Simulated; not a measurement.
# Gaps of armchair SiC nanoribbons against width

Does the gap fall smoothly with the number N of dimer lines, or in families?

How it was computed: unnamed code, plane waves with PAW datasets, Fermi-Dirac smearing of 0.05 eV, hydrogen on the edges, 7 Å of vacuum, atoms and period relaxed under PBE; other functionals at the PBE geometry.

The runs side by side:

```tsv
N	family	period (Å)	gap PBE (eV)	r2SCAN
3	3p	5.44	2.40	2.66
4	3p+1	5.41	2.48	2.74
5	3p+2	5.40	2.19	-
6	3p	5.39	2.38	-
7	3p+1	5.39	2.36	-
8	3p+2	5.38	2.29	-
9	3p	5.38	2.38	-
10	3p+1	5.38	2.37	-
```

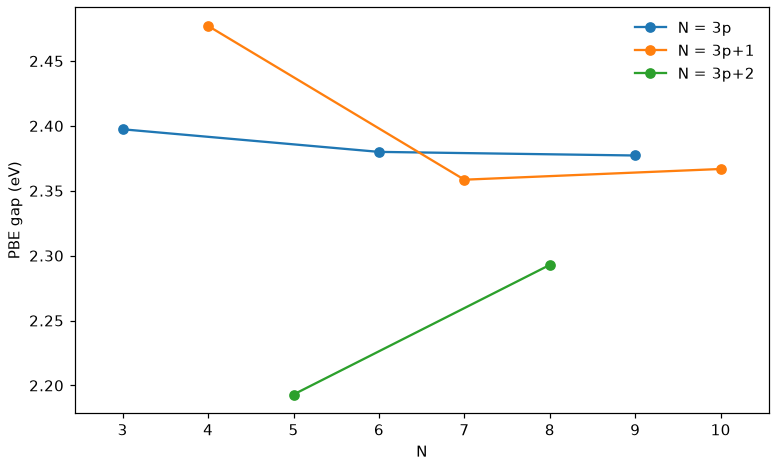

PBE gap against N, by family.

**Answer.** The PBE gap runs from 2.19 eV (N = 5) to 2.48 eV (N = 4). In the family 3p it goes from 2.40 eV at N = 3 to 2.38 eV at N = 9. In the family 3p+1 it goes from 2.48 eV at N = 4 to 2.37 eV at N = 10. In the family 3p+2 it goes from 2.19 eV at N = 5 to 2.29 eV at N = 8. The two unlike sites open a gap in the parent sheet, so no family closes; the order 3p+1 > 3p > 3p+2 of graphene ribbons shows in 1 of 2 complete triples.

Caveats: These are Kohn-Sham gaps of free ribbons; quasiparticle gaps are larger as a rule. No spin and no spin-orbit coupling. Runs on some systems are kept out of this data set and are not in the table, so it may lack members of the series.

Measured cost of this study's runs, whether or not they are used above, on shared hosts:

| run | level | formula | atoms | k-mesh | cutoff | hardware | runs | wall time |
| --- | --- | --- | --- | --- | --- | --- | --- | --- |
| cell relaxation | PBE | various | 10 to 24 | 1×1×15 | 420 eV | 4 threads of Arm Neoverse V1 | 5 | 13 to 54 s each |
| SCF, transmission, bands and DOS | PBE | Si3H4C3 | 10 | 1×1×15 | 420 eV | 4 threads of Arm Neoverse V1 | 1 | 2.6 min |
| SCF and bands | r2SCAN | Si3H4C3 | 10 | 1×1×12 | 500 eV | 4 threads of Arm Neoverse V1 | 1 | 21 s |
| cell relaxation | PBE | SiHC | 12 | 1×1×15 | 420 eV | 8 threads of Intel Xeon Platinum 8488C (Sapphire Rapids) | 1 | 9.8 s |
| SCF, transmission, bands and DOS | PBE | SiHC | 12 | 1×1×15 | 420 eV | 8 threads of Intel Xeon Platinum 8488C (Sapphire Rapids) | 1 | 2.1 min |
| SCF and bands | r2SCAN | SiHC | 12 | 1×1×12 | 500 eV | 8 threads of Intel Xeon Platinum 8488C (Sapphire Rapids) | 1 | 11 s |
| SCF, bands and DOS | PBE | various | 14 to 24 | 1×1×15 | 420 eV | 4 threads of Arm Neoverse V1 | 4 | 34 s to 2.3 min each |
| cell relaxation | PBE | Si3H2C3 | 16 | 1×1×15 | 420 eV | 4 threads of Arm Neoverse V2 | 1 | 19 s |
| SCF, bands and DOS | PBE | Si3H2C3 | 16 | 1×1×15 | 420 eV | 4 threads of Arm Neoverse V2 | 1 | 40 s |
| cell relaxation | PBE | Si9H4C9 | 22 | 1×1×15 | 420 eV | 4 threads of Intel Xeon Platinum 8375C at 2.90GHz (Ice Lake) | 1 | 41 s |
| SCF, bands and DOS | PBE | Si9H4C9 | 22 | 1×1×15 | 420 eV | 4 threads of Intel Xeon Platinum 8375C at 2.90GHz (Ice Lake) | 1 | 67 s |

[Logs are printed without paths, hosts, clocks, repeated set-up lines and the standing remarks that a program may print on its own settings, such as how far it seeks lower states.]
